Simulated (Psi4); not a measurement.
**Run report: SiNH$_{6}$SF, interaction calculation**

SiNH$_{6}$SF, SMILES F[SiH3].NS, computed with M06-2X/STO-3G, RKS, dispersion D3(0) (Psi4 1.11).

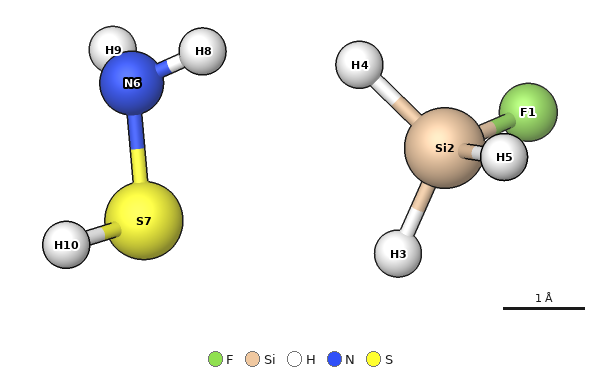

*The structure as given in the input (ball-and-stick view, seen at a tilt; atoms are numbered from 1 in the order of the input).*

### Input file (calc.in)
```
memory 1600 mb

molecule m {
  0 1
  F     -1.284600     0.177520     0.866280
  Si     0.033300    -0.004580    -0.022420
  H     -0.377800    -0.177880    -1.435420
  H      0.758600    -1.203180     0.459880
  H      0.870500     1.208120     0.131680
  --
  0 1
  N      1.805370    -3.432540    -0.940420
  S      1.216730    -2.766130    -2.411730
  H      1.841130    -2.711480    -0.227450
  H      1.186570    -4.173860    -0.627900
  H      2.308580    -3.054720    -3.129990
  symmetry c1
  no_reorient
  no_com
}

set {
  basis     STO-3G
  reference rks
}

result, w = energy("m06-2x-d3", bsse_type='cp', return_wfn=True)
```

Machine: 1 thread of INTEL XEON PLATINUM @ 2.10GHz (Emerald Rapids), 24 GiB of memory available, shared host.

Launched with:
```bash
psi4 -i calc.in -o calc.out -n 1
```

### What the program printed
```
Psi4 1.11 release

  //>>>>>>>>>>>>>>>>>>>>>>>>>>>>>>>>>>>//
  //   ManyBody Setup: N-Body Levels 2 //
  //<<<<<<<<<<<<<<<<<<<<<<<<<<<<<<<<<<<//

    Model chemistry "(auto)" (§A):          3
        Number of 1-body computations:      2 (nocp: 0, cp: 2, vmfc_compute: 0)
        Number of 2-body computations:      1 (nocp: 0, cp: 1, vmfc_compute: 0)

    -----------------------------------------------------------------------
                               Psi4 1.11 release

    h
    h
    h

    -----------------------------------------------------------------------

    Memory:     1.5 GiB
    Threads:    1
                ecpint, einsums, f̶o̶r̶t̶e̶, gauxc, gcp, g̶d̶m̶a̶, geometric, g̶p̶u̶_̶d̶f̶c̶c̶,
                i̶n̶t̶e̶g̶r̶a̶t̶o̶r̶x̶x̶, i̶p̶i̶, libefp, m̶d̶i̶, m̶p̶2̶d̶, m̶r̶c̶c̶, ooo,
                o̶p̶e̶n̶f̶e̶r̶m̶i̶o̶n̶p̶s̶i̶4̶, pcmsolver, p̶s̶i̶4̶f̶o̶c̶k̶c̶i̶, p̶s̶i̶x̶a̶s̶,
                p̶y̶e̶i̶n̶s̶u̶m̶s̶, r̶e̶s̶p̶, s̶i̶m̶i̶n̶t̶, s̶n̶s̶m̶p̶2̶,
                v̶2̶r̶d̶m̶_̶c̶a̶s̶s̶c̶f̶

   => Loading Basis Set <=

    Name: STO-3G
    Role: ORBITAL
    Keyword: BASIS

   => M06-2X-D3: Empirical Dispersion <=

        s6 =       1.000000
        s8 =       0.000000
       sr6 =       1.619000
    alpha6 =      14.000000
       sr8 =       1.000000

         ---------------------------------------------------------
                                   SCF
                              RKS Reference
                        1 Threads,   1525 MiB Core
         ---------------------------------------------------------

  ==> Geometry <==

    Molecular point group: c1
    Full point group: C1

    Geometry (in Bohr), charge = 0, multiplicity = 1:

       Center              X                  Y                   Z               Mass
    ------------   -----------------  -----------------  -----------------  -----------------
      Gh(F)          -2.427542180763     0.335464181791     1.637031947962    18.998403162730
      Gh(SI)          0.062927879978    -0.008654945655    -0.042367659733    27.976926534650
      Gh(H)          -0.713938530198    -0.336144483196    -2.712550675005     1.007825032230
      Gh(H)           1.433546238772    -2.273680679628     0.869047250576     1.007825032230
      Gh(H)           1.645006592211     2.283015926688     0.248839136200     1.007825032230
         N            3.411654855118    -6.486560514679    -1.777136242903    14.003074004430
         S            2.299286468628    -5.227228127413    -4.557509188550    31.972071174400
         H            3.479231461364    -5.123954594656    -0.429818207235     1.007825032230
         H            2.242292328685    -7.887452286003    -1.186559034175     1.007825032230
         H            4.362583938709    -5.772584189958    -5.914823875422     1.007825032230

  Running in c1 symmetry.

  Rotational constants: A =      0.25959  B =      0.02194  C =      0.02149 [cm^-1]
  Rotational constants: A =   7782.30075  B =    657.81301  C =    644.20800 [MHz]
  Nuclear repulsion =   57.857632279392703

  Charge       = 0
  Multiplicity = 1
  Electrons    = 26
  Nalpha       = 13
  Nbeta        = 13

  ==> Algorithm <==

  SCF Algorithm Type is DF.
  DIIS enabled.
  MOM disabled.
  Fractional occupation disabled.
  Guess Type is SAD.
  Energy threshold   = 1.00e-06
  Density threshold  = 1.00e-06
  Integral threshold = 1.00e-12

  ==> Primary Basis <==

  Basis Set: STO-3G
    Blend: STO-3G
    Number of shells: 22
    Number of basis functions: 34
    Number of Cartesian functions: 34
    Spherical Harmonics?: true
    Max angular momentum: 1

  ==> DFT Potential <==

   => LibXC <=

    Version 7.1.2

   => Composite Functional: M06-2X-D3ZERO2B <=

    Deriv               =              1
    GGA                 =           TRUE
    Meta                =           TRUE

    Exchange Hybrid     =           TRUE
    MP2 Hybrid          =          FALSE

   => Exchange Functionals <=

    1.0000   XC_HYB_MGGA_X_M06_2X

   => Exact (HF) Exchange <=

    0.5400               HF

   => Correlation Functionals <=

    1.0000   XC_MGGA_C_M06_2X

   => LibXC Density Thresholds  <==

    XC_MGGA_C_M06_2X:  1.00E-12
    XC_HYB_MGGA_X_M06_2X:  1.00E-15

   => Molecular Quadrature <=

    Radial Scheme          =       TREUTLER
    Pruning Scheme         =           NONE
    Nuclear Scheme         =       TREUTLER

    Blocking Scheme        =         OCTREE
    BS radius alpha        =              1
    Pruning alpha          =              1
    Radial Points          =             75
    Spherical Points       =            302
    Total Points           =         213699
    Total Blocks           =           1654
    Max Points             =            256
    Max Functions          =             31
    Weights Tolerance      =       1.00E-15

   => Loading Basis Set <=

    Name: (STO-3G AUX)
    Role: JKFIT
    Keyword: DF_BASIS_SCF

  ==> Integral Setup <==

  DFHelper Memory: AOs need 0.006 GiB; user supplied 0.752 GiB.
  SCF_SUBTYPE=INCORE selected. In-core MEM_DF algorithm will be used.
  Using in-core AOs.

  ==> MemDFJK: Density-Fitted J/K Matrices <==

    J tasked:                   Yes
    K tasked:                   Yes
    wK tasked:                   No
    Memory [MiB]:               770
    Algorithm:                 Core
    Schwarz Cutoff:           1E-12
    Mask sparsity (%):      10.7266
    Fitting Condition:        1E-10

   => Auxiliary Basis Set <=

  Basis Set: (STO-3G AUX)
    Blend: DEF2-UNIVERSAL-JKFIT
    Number of shells: 162
    Number of basis functions: 518
    Number of Cartesian functions: 616
    Spherical Harmonics?: true
    Max angular momentum: 4

  Cached 100.0% of DFT collocation blocks in 0.366 [GiB].

  Minimum eigenvalue in the overlap matrix is 2.7996525919E-01.
  Reciprocal condition number of the overlap matrix is 1.3324457306E-01.
    Using symmetric orthogonalization.

  ==> Pre-Iterations <==

  SCF Guess: Superposition of Atomic Densities via on-the-fly atomic UHF (no occupation information).

   -------------------------
    Irrep   Nso     Nmo
   -------------------------
     A         34      34
   -------------------------
    Total      34      34
   -------------------------

  ==> Iterations <==

                           Total Energy        Delta E     RMS |[F,P]|

   @DF-RKS iter SAD:  -448.60610287746726   -4.48606e+02   0.00000e+00
   @DF-RKS iter   1:  -449.54958142300171   -9.43479e-01   3.63191e-03 DIIS/ADIIS
   @DF-RKS iter   2:  -449.56226114531881   -1.26797e-02   1.36469e-03 DIIS/ADIIS
   @DF-RKS iter   3:  -449.56354441941733   -1.28327e-03   4.26132e-04 DIIS/ADIIS
   @DF-RKS iter   4:  -449.56368527280421   -1.40853e-04   5.71724e-05 DIIS
   @DF-RKS iter   5:  -449.56368834573567   -3.07293e-06   3.75957e-06 DIIS
   @DF-RKS iter   6:  -449.56368836315602   -1.74203e-08   3.95308e-07 DIIS
  Energy and wave function converged.

  ==> Post-Iterations <==

   Electrons on quadrature grid:
      Ntotal   =   26.0000025302 ; deviation = 2.530e-06

    Orbital Energies [Eh]
    ---------------------

    Doubly Occupied:

       1A    -88.783939     2A    -14.524978     3A     -7.965308
       4A     -5.831082     5A     -5.825434     6A     -5.814306
       7A     -0.932939     8A     -0.697989     9A     -0.502040
      10A     -0.420217    11A     -0.355567    12A     -0.206403
      13A     -0.187743

    Virtual:

      14A      0.206760    15A      0.281396    16A      0.352492
      17A      0.466196    18A      0.517899    19A      0.552462
      20A      0.570011    21A      0.601477    22A      1.150529
      23A      1.200459    24A      1.227060    25A      1.285387
      26A      3.276316    27A      3.278256    28A      3.529880
      29A      4.224055    30A     12.180011    31A     12.236032
      32A     12.256620    33A     39.535319    34A    100.110777

    Final Occupation by Irrep:
              A
    DOCC [    13 ]
    NA   [    13 ]
    NB   [    13 ]

  @DF-RKS Final Energy:  -449.56368836315602

   => Energetics <=

    Nuclear Repulsion Energy =             57.8576322793927034
    One-Electron Energy =                -737.5977365121818821
    Two-Electron Energy =                 246.2799895636149188
    DFT Exchange-Correlation Energy =     -16.1035705975260548
    Empirical Dispersion Energy =          -0.0000030964555793
    VV10 Nonlocal Energy =                  0.0000000000000000
    Total Energy =                       -449.5636883631560181

Computation Completed

Properties will be evaluated at   0.000000,   0.000000,   0.000000 [a0]

Properties computed using the SCF density matrix

 Multipole Moments:

 ------------------------------------------------------------------------------------
     Multipole            Electronic (a.u.)      Nuclear  (a.u.)        Total (a.u.)
 ------------------------------------------------------------------------------------

 L = 1.  Multiply by 2.5417464519 to convert [e a0] to [Debye]
 Dipole X            :        -70.9914040           70.7542752           -0.2371288
 Dipole Y            :        147.8648686         -147.8255647            0.0393039
 Dipole Z            :         93.0941830          -92.8913018            0.2028812
 Magnitude           :                                                    0.3145403

 ------------------------------------------------------------------------------------

	total time  =          4 seconds =       0.07 minutes

    Psi4 run time: 0:00:03.53

    -----------------------------------------------------------------------
                               Psi4 1.11 release

    h
    h
    h

    -----------------------------------------------------------------------

    Memory:     1.5 GiB
    Threads:    1
                ecpint, einsums, f̶o̶r̶t̶e̶, gauxc, gcp, g̶d̶m̶a̶, geometric, g̶p̶u̶_̶d̶f̶c̶c̶,
                i̶n̶t̶e̶g̶r̶a̶t̶o̶r̶x̶x̶, i̶p̶i̶, libefp, m̶d̶i̶, m̶p̶2̶d̶, m̶r̶c̶c̶, ooo,
                o̶p̶e̶n̶f̶e̶r̶m̶i̶o̶n̶p̶s̶i̶4̶, pcmsolver, p̶s̶i̶4̶f̶o̶c̶k̶c̶i̶, p̶s̶i̶x̶a̶s̶,
                p̶y̶e̶i̶n̶s̶u̶m̶s̶, r̶e̶s̶p̶, s̶i̶m̶i̶n̶t̶, s̶n̶s̶m̶p̶2̶,
                v̶2̶r̶d̶m̶_̶c̶a̶s̶s̶c̶f̶

  ==> Geometry <==

    Molecular point group: c1
    Full point group: C1

    Geometry (in Bohr), charge = 0, multiplicity = 1:

       Center              X                  Y                   Z               Mass
    ------------   -----------------  -----------------  -----------------  -----------------
         F           -2.427542180763     0.335464181791     1.637031947962    18.998403162730
         SI           0.062927879978    -0.008654945655    -0.042367659733    27.976926534650
         H           -0.713938530198    -0.336144483196    -2.712550675005     1.007825032230
         H            1.433546238772    -2.273680679628     0.869047250576     1.007825032230
         H            1.645006592211     2.283015926688     0.248839136200     1.007825032230
      Gh(N)           3.411654855118    -6.486560514679    -1.777136242903    14.003074004430
      Gh(S)           2.299286468628    -5.227228127413    -4.557509188550    31.972071174400
      Gh(H)           3.479231461364    -5.123954594656    -0.429818207235     1.007825032230
      Gh(H)           2.242292328685    -7.887452286003    -1.186559034175     1.007825032230
      Gh(H)           4.362583938709    -5.772584189958    -5.914823875422     1.007825032230

  Running in c1 symmetry.

  Rotational constants: A =      0.25959  B =      0.02194  C =      0.02149 [cm^-1]
  Rotational constants: A =   7782.30075  B =    657.81301  C =    644.20800 [MHz]
  Nuclear repulsion =   63.042807224252662

  Charge       = 0
  Multiplicity = 1
  Electrons    = 26
  Nalpha       = 13
  Nbeta        = 13

  ==> Iterations <==

                           Total Energy        Delta E     RMS |[F,P]|

   @DF-RKS iter SAD:  -385.13890208430411   -3.85139e+02   0.00000e+00
   @DF-RKS iter   1:  -386.28268022542443   -1.14378e+00   6.59562e-03 DIIS/ADIIS
   @DF-RKS iter   2:  -386.31703217286690   -3.43519e-02   3.94749e-03 DIIS/ADIIS
   @DF-RKS iter   3:  -386.32990263528308   -1.28705e-02   3.41005e-04 DIIS/ADIIS
   @DF-RKS iter   4:  -386.33003663929645   -1.34004e-04   6.95998e-05 DIIS
   @DF-RKS iter   5:  -386.33004401545509   -7.37616e-06   5.92915e-06 DIIS
   @DF-RKS iter   6:  -386.33004407905696   -6.36019e-08   5.70040e-07 DIIS
  Energy and wave function converged.

  ==> Post-Iterations <==

   Electrons on quadrature grid:
      Ntotal   =   25.9999835830 ; deviation = -1.642e-05

    Final Occupation by Irrep:
              A
    DOCC [    13 ]
    NA   [    13 ]
    NB   [    13 ]

  @DF-RKS Final Energy:  -386.33004407905696

   => Energetics <=

    Nuclear Repulsion Energy =             63.0428072242526625
    One-Electron Energy =                -664.2090754531182029
    Two-Electron Energy =                 230.4102822409272449
    DFT Exchange-Correlation Energy =     -15.5740538730179221
    Empirical Dispersion Energy =          -0.0000042181007631
    VV10 Nonlocal Energy =                  0.0000000000000000
    Total Energy =                       -386.3300440790569610

Computation Completed

Properties will be evaluated at   0.000000,   0.000000,   0.000000 [a0]

Properties computed using the SCF density matrix

 Multipole Moments:

 ------------------------------------------------------------------------------------
     Multipole            Electronic (a.u.)      Nuclear  (a.u.)        Total (a.u.)
 ------------------------------------------------------------------------------------

 L = 1.  Multiply by 2.5417464519 to convert [e a0] to [Debye]
 Dipole X            :         18.8056227          -18.6022750            0.2033477
 Dipole Y            :         -2.5822465            2.5711992           -0.0110473
 Dipole Z            :        -12.6849557           12.5454760           -0.1394797
 Magnitude           :                                                    0.2468338

 ------------------------------------------------------------------------------------

	total time  =          3 seconds =       0.05 minutes

    Psi4 run time: 0:00:03.02

    -----------------------------------------------------------------------
                               Psi4 1.11 release

    h
    h
    h

    -----------------------------------------------------------------------

    Memory:     1.5 GiB
    Threads:    1
                ecpint, einsums, f̶o̶r̶t̶e̶, gauxc, gcp, g̶d̶m̶a̶, geometric, g̶p̶u̶_̶d̶f̶c̶c̶,
                i̶n̶t̶e̶g̶r̶a̶t̶o̶r̶x̶x̶, i̶p̶i̶, libefp, m̶d̶i̶, m̶p̶2̶d̶, m̶r̶c̶c̶, ooo,
                o̶p̶e̶n̶f̶e̶r̶m̶i̶o̶n̶p̶s̶i̶4̶, pcmsolver, p̶s̶i̶4̶f̶o̶c̶k̶c̶i̶, p̶s̶i̶x̶a̶s̶,
                p̶y̶e̶i̶n̶s̶u̶m̶s̶, r̶e̶s̶p̶, s̶i̶m̶i̶n̶t̶, s̶n̶s̶m̶p̶2̶,
                v̶2̶r̶d̶m̶_̶c̶a̶s̶s̶c̶f̶

  ==> Geometry <==

    Molecular point group: c1
    Full point group: C1

    Geometry (in Bohr), charge = 0, multiplicity = 1:

       Center              X                  Y                   Z               Mass
    ------------   -----------------  -----------------  -----------------  -----------------
         F           -2.427542180763     0.335464181791     1.637031947962    18.998403162730
         SI           0.062927879978    -0.008654945655    -0.042367659733    27.976926534650
         H           -0.713938530198    -0.336144483196    -2.712550675005     1.007825032230
         H            1.433546238772    -2.273680679628     0.869047250576     1.007825032230
         H            1.645006592211     2.283015926688     0.248839136200     1.007825032230
         N            3.411654855118    -6.486560514679    -1.777136242903    14.003074004430
         S            2.299286468628    -5.227228127413    -4.557509188550    31.972071174400
         H            3.479231461364    -5.123954594656    -0.429818207235     1.007825032230
         H            2.242292328685    -7.887452286003    -1.186559034175     1.007825032230
         H            4.362583938709    -5.772584189958    -5.914823875422     1.007825032230

  Running in c1 symmetry.

  Rotational constants: A =      0.25959  B =      0.02194  C =      0.02149 [cm^-1]
  Rotational constants: A =   7782.30075  B =    657.81301  C =    644.20800 [MHz]
  Nuclear repulsion =  205.968398496935293

  Charge       = 0
  Multiplicity = 1
  Electrons    = 52
  Nalpha       = 26
  Nbeta        = 26

  ==> Iterations <==

                           Total Energy        Delta E     RMS |[F,P]|

   @DF-RKS iter SAD:  -833.75186362859006   -8.33752e+02   0.00000e+00
   @DF-RKS iter   1:  -835.83065723410232   -2.07879e+00   7.53302e-03 DIIS/ADIIS
   @DF-RKS iter   2:  -835.87754145617998   -4.68842e-02   4.21355e-03 DIIS/ADIIS
   @DF-RKS iter   3:  -835.89194628846099   -1.44048e-02   5.02187e-04 DIIS/ADIIS
   @DF-RKS iter   4:  -835.89220130985962   -2.55021e-04   1.01236e-04 DIIS/ADIIS
   @DF-RKS iter   5:  -835.89221288197177   -1.15721e-05   2.13017e-05 DIIS
   @DF-RKS iter   6:  -835.89221329967427   -4.17702e-07   7.71674e-06 DIIS
   @DF-RKS iter   7:  -835.89221335575508   -5.60808e-08   7.00134e-07 DIIS
  Energy and wave function converged.

  ==> Post-Iterations <==

   Electrons on quadrature grid:
      Ntotal   =   51.9999865729 ; deviation = -1.343e-05

    Orbital Energies [Eh]
    ---------------------

    Doubly Occupied:

       1A    -88.783470     2A    -66.302496     3A    -24.856713
       4A    -14.522703     5A     -7.965174     6A     -5.830925
       7A     -5.825286     8A     -5.814198     9A     -5.414187
      10A     -3.637137    11A     -3.635065    12A     -3.634918
      13A     -1.193648    14A     -0.932632    15A     -0.698416
      16A     -0.570744    17A     -0.502314    18A     -0.420732
      19A     -0.394352    20A     -0.391544    21A     -0.366454
      22A     -0.351817    23A     -0.276000    24A     -0.274027
      25A     -0.205355    26A     -0.188535

    Virtual:

      27A      0.280292    28A      0.327711    29A      0.350253
      30A      0.353312    31A      0.391076    32A      0.401191
      33A      0.504181    34A      0.560621

    Final Occupation by Irrep:
              A
    DOCC [    26 ]
    NA   [    26 ]
    NB   [    26 ]

  @DF-RKS Final Energy:  -835.89221335575508

   => Energetics <=

    Nuclear Repulsion Energy =            205.9683984969352935
    One-Electron Energy =               -1571.8375685403223088
    Two-Electron Energy =                 561.6598529368360460
    DFT Exchange-Correlation Energy =     -31.6827436024091966
    Empirical Dispersion Energy =          -0.0001526467949121
    VV10 Nonlocal Energy =                  0.0000000000000000
    Total Energy =                       -835.8922133557550751

Computation Completed

Properties will be evaluated at   0.000000,   0.000000,   0.000000 [a0]

Properties computed using the SCF density matrix

 Multipole Moments:

 ------------------------------------------------------------------------------------
     Multipole            Electronic (a.u.)      Nuclear  (a.u.)        Total (a.u.)
 ------------------------------------------------------------------------------------

 L = 1.  Multiply by 2.5417464519 to convert [e a0] to [Debye]
 Dipole X            :        -52.2012307           52.1520002           -0.0492305
 Dipole Y            :        145.3188281         -145.2543656            0.0644625
 Dipole Z            :         80.4023199          -80.3458258            0.0564941
 Magnitude           :                                                    0.0988466

 ------------------------------------------------------------------------------------

	total time  =          2 seconds =       0.03 minutes

    Psi4 run time: 0:00:02.61

  //>>>>>>>>>>>>>>>>>>>>>>>>>>>>>>>>>>>//
  //          ManyBody Results         //
  //<<<<<<<<<<<<<<<<<<<<<<<<<<<<<<<<<<<//

   ==> N-Body: Counterpoise Corrected (CP) energies <==

              MC n-Body  Total Energy            Interaction Energy                          N-body Contribution to Interaction Energy
                         [Eh]                    [Eh]                  [kcal/mol]            [Eh]                  [kcal/mol]
              §A  1        N/A                   0.000000000000        0.000000000000        0.000000000000        0.000000000000
     FULL/RTN §A  2        N/A                   0.001519086458        0.953241143786        0.001519086458        0.953241143786

   MC Legend: §A: "(auto)"

    Psi4 run time: 0:00:10.79

[set-up sections that repeat, and orbital energies of the middle runs, are left out above]
```

### Summary

```csv
quantity,value
outcome,converged
basis functions,34
wall time,12 s
peak memory,0.63 GiB
```
